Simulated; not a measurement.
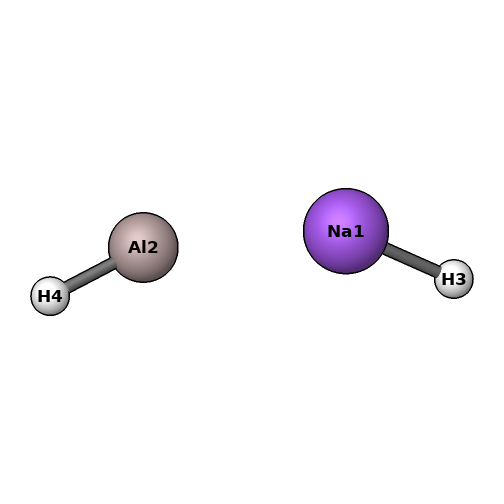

The questions are on Mulliken charges. The geometry was computed by an optimisation with PBE-D4/def2-SVP. No frequency run is at hand to confirm it as a minimum. Level of theory: RKS PBE-D4/def2-SVP.

> Which atom carries the highest charge (most positive or least negative)?

Na1 (0.20 e).

> And the lowest?

H3 (−0.23 e).

Give the Mulliken charges atom by atom.

```json
{"atom": "Na1", "value (e)": "0.20"}
{"atom": "Al2", "value (e)": "0.17"}
{"atom": "H3", "value (e)": "−0.23"}
{"atom": "H4", "value (e)": "−0.14"}
```

Mulliken values depend strongly on the basis set and can even reverse the polarity of a bond.

The run behind this (4 atoms in its input) took 7 s of wall time on 2 threads of Arm Neoverse N1. The host was shared with other jobs. The program was a development build.
